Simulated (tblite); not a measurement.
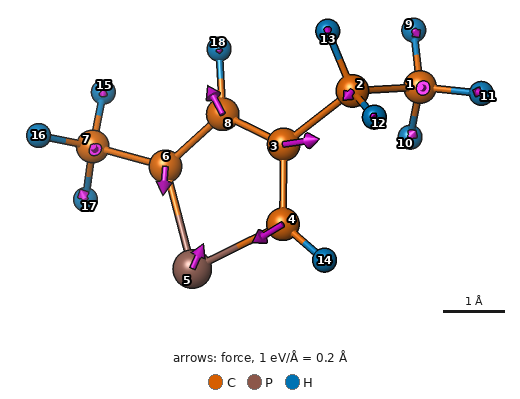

Starting geometry of C7H10P (charge −1) with the computed forces as purple arrows. The picture is a ball-and-stick view, seen at a tilt.

Computed with tblite 0.8.0, GFN2-xTB geometry optimisation, gas phase. 

**What follows when this structure is relaxed?**

It isn't relaxed: the largest force vector, on C3, is 3.70 eV/Å. The final displacements have little in common with the starting forces (cosine between the two patterns 0.18). After 115 geometry steps the energy has fallen by 16.8 kcal/mol. The largest move after the best rigid fit is that of H11, 0.75 Å. Largest moves by element: H 0.75 Å, C 0.18 Å, P 0.18 Å. Near-neighbour distances that change, for instance: C4–P5 1.854 → 1.744 Å, P5–C6 1.864 → 1.757 Å, C3–C8 1.348 → 1.402 Å, C1–H10 1.127 → 1.088 Å. Bond angles that change, for instance: C4–C3–C8 117.8° → 111.8°, C3–C4–H14 130.2° → 124.4°, C6–C7–H17 104.7° → 110.4°. Among other motions, torsion angles change about C1–C2 by about 45°, C6–C7 by about 35°.

The GFN2-xTB geometry optimisation behind this (18 atoms in its input) took 0.77 s (wall time) on one thread of Arm Neoverse V1, with a peak memory of 0.18 GiB. The host was shared, so the time is rough.
